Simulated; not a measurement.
# Work function of B/Pt(111)

A slab of B/Pt(111) between vacuum on both sides (PBE, 6 × 6 k-points in the plane). The curve is the electrostatic potential energy of an electron, averaged over planes parallel to the surface; zero is the Fermi level.

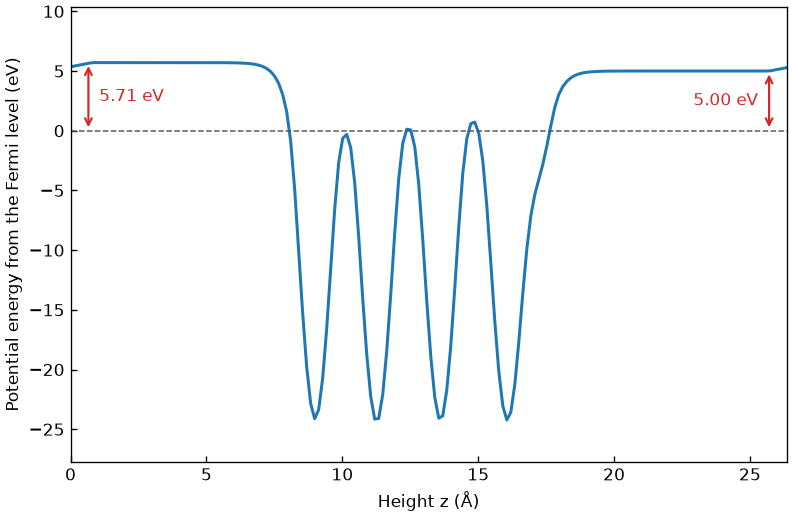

Away from the slab the potential is flat, and its height above the Fermi level is the work function: 5.00 eV on the upper face and 5.71 eV on the lower one. The difference of 0.71 eV is the step that the slab's dipole makes between its two sides. The kink at the cell's edge is the counter-step of the dipole correction. There is one B atom to 13.3 Å² of surface. B sits on the upper face alone, in fcc hollows; whether it would rather sit elsewhere isn't told here. The lower face is bare. Near the atoms the curve depends on how their cores are smoothed; only its flat parts count here. With so few layers the work function can still change by about a tenth of an eV as the slab grows.

Unless a measurement is named, the values are calculated.

Measured cost: 7.3 min on 4 threads of Arm Neoverse V1, shared host (relaxation of atoms and DOS, PBE, BPt8, 18 atoms, k-mesh 6×6×1, cutoff 420 eV).
